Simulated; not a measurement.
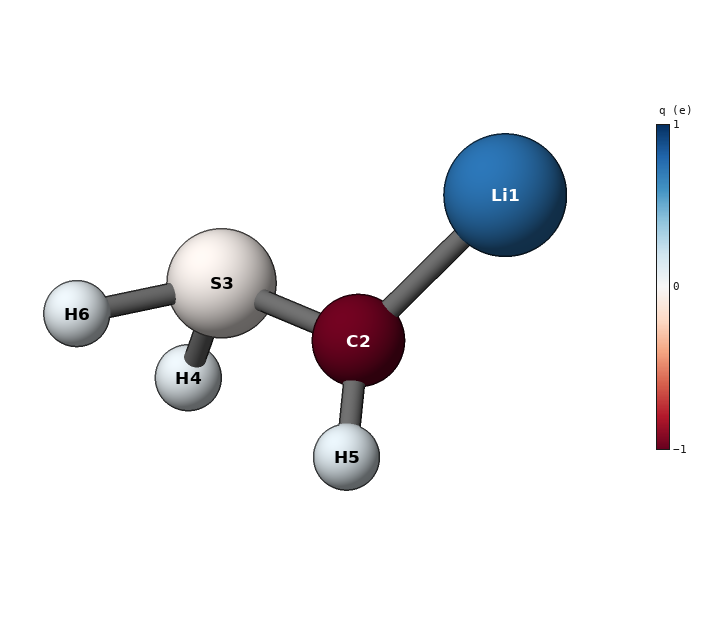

Atoms are coloured by their Mulliken charges. The geometry was computed by an optimisation with PBE0-D4/def2-TZVP. No frequency run is at hand to confirm it as a minimum. Properties computed with RKS PBE0-D4/def2-TZVP.

> Which atom carries the highest charge (most positive or least negative)?

Li1 (0.74 e).

> And the lowest?

C2 (−0.97 e).

List the Mulliken charges.

```json
{"atom": "Li1", "value (e)": "0.74"}
{"atom": "C2", "value (e)": "−0.97"}
{"atom": "S3", "value (e)": "−0.04"}
{"atom": "H4", "value (e)": "0.08"}
{"atom": "H5", "value (e)": "0.11"}
{"atom": "H6", "value (e)": "0.08"}
```

Mulliken values depend strongly on the basis set and can even reverse the polarity of a bond.

The PBE0-D4/def2-TZVP run behind this (6 atoms in its input) took 15 s on 2 threads of Arm Neoverse V1. The host was shared with other jobs. The program was a development build.
